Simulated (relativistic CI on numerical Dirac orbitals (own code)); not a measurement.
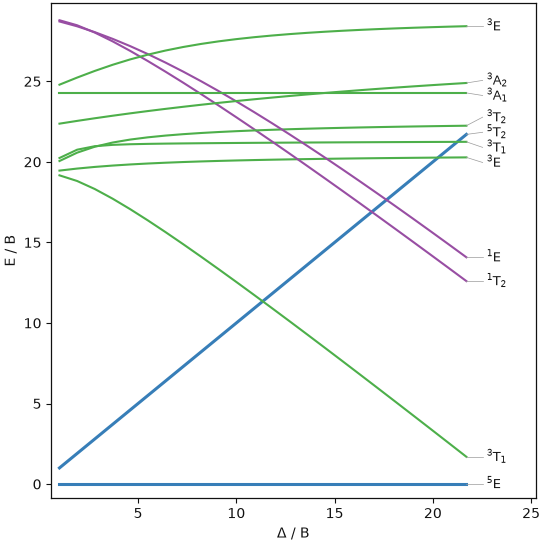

Term energies above the ground term against the cubic field splitting, with B = 780 cm⁻¹, C = 2,980 cm⁻¹. Parametric ligand-field model of a d shell (Racah B and C, crystal field, no spin-orbit coupling), computed by exact diagonalisation. Parity subscripts are left off.

Q: For which dⁿ configuration and site is this Tanabe–Sugano diagram drawn?

A: d⁶ in a tetrahedral field (d⁴ in an octahedral field gives the same diagram). The ground term is ⁵E over the whole range. At Δ/B = 9.10 the lowest spin-allowed transitions from ⁵E go to ⁵T₂ at 7,100 cm⁻¹ (1410 nm).
